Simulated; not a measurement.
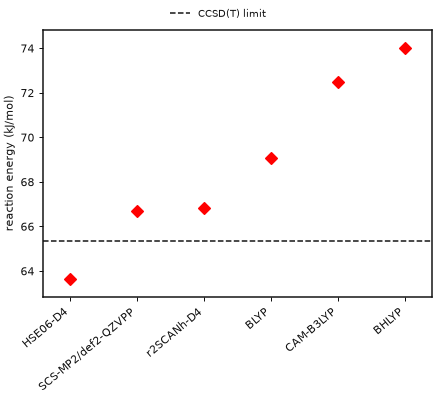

Electronic reaction energy of HfHSCl₃ ([SH][Hf]([Cl])([Cl])[Cl]) + H₂S (S) → HfH₂S₂Cl₂ ([SH][Hf]([SH])([Cl])[Cl]) + HCl (Cl) (SMILES in brackets) at several levels (functionals in def2-TZVPP unless a basis is named), isolated molecules at PBE0-D4 triple-zeta geometries, minima by their frequencies, no zero-point or thermal terms. The line is frozen-core CCSD(T) at the basis limit (MP2 extrapolated from triple and quadruple zeta, plus CCSD(T) less MP2 in a smaller set). No dispersion term is added to BLYP, CAM-B3LYP and BHLYP. The distance of SCS-MP2/def2-QZVPP to the limit includes basis error. Core potentials past Kr.

Which level comes closest to the line (CCSD(T) limit), and which misses most?

Answer. Closest SCS-MP2/def2-QZVPP (66.7 kJ/mol), against 65.3 kJ/mol; farthest BHLYP (74.0 kJ/mol).

What range do the values span, the line included?

Answer. From 63.6 kJ/mol (HSE06-D4) to 74.0 kJ/mol (BHLYP).

Caveats: outer-core shells are correlated without core-valence functions, which makes the correlated values less sure; spin-orbit coupling is left out, and with Hf it can shift these values.
